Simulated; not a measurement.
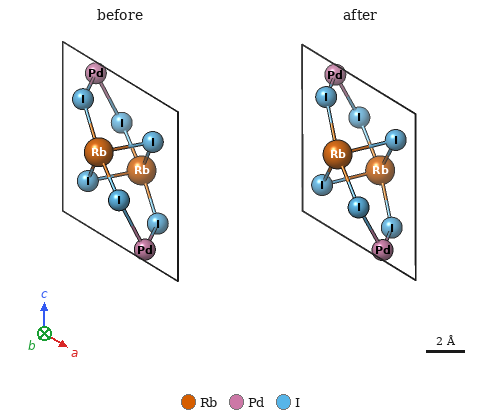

The structure of a crystal of RbPdI$_{3}$ (built on the CoNiO3-2 type type) before (left) and after (right) a relaxation, at one scale.

Style: ball-and-stick. Shown: the cell of the calculation, along the b axis.

These are results of an electronic-structure code, DFT, PBEsol, plane waves, PAW, not measurements. (plane-wave cutoff 420 eV; k-point mesh 4 × 4 × 4; occupations fermi dirac; smearing width 0.03 eV; no spin polarisation; cell and atoms relaxed; force threshold 0.01 eV/Å; at most 120 steps)

Q: Describe what moved and what it gained.

A: The run was cut off at its time limit before the relaxation converged, so the last structure is only a point on the way. Over 2 geometry steps the energy falls by 4.440 eV per cell of the calculation. The largest force component goes from 1.6 to 1.2 eV/Å. The pressure goes from −0.79 to −2.59 GPa. The largest moves relative to the cell, 0.38 Å, are those of I atoms. Largest moves by element: I 0.38 Å, Rb 0.07 Å, Pd 0.07 Å. The volume changes by −5.5 %, with a 8.213 → 8.074 Å (−1.7 %), b 8.214 → 8.069 Å (−1.8 %), c 8.967 → 8.811 Å (−1.7 %), β 116.8° → 117.0°, γ 119.3° → 119.4°. Some distances before and after: I–Pd 3.375 → 3.016 Å, I–Pd 3.384 → 3.033 Å, I–Pd 3.365 → 3.032 Å, I–Pd 3.596 → 3.289 Å. Among the angles between lasting bonds that change: Rb–I–Rb 98.3° → 88.4°, I–Rb–I 82.1° → 91.8°, I–Rb–I 83.0° → 92.1°. The space group stays P1 (No. 1). Cost: 5.9 min on 4 threads of Arm Neoverse N1, with other jobs on the host, peak memory 1.8 GiB.
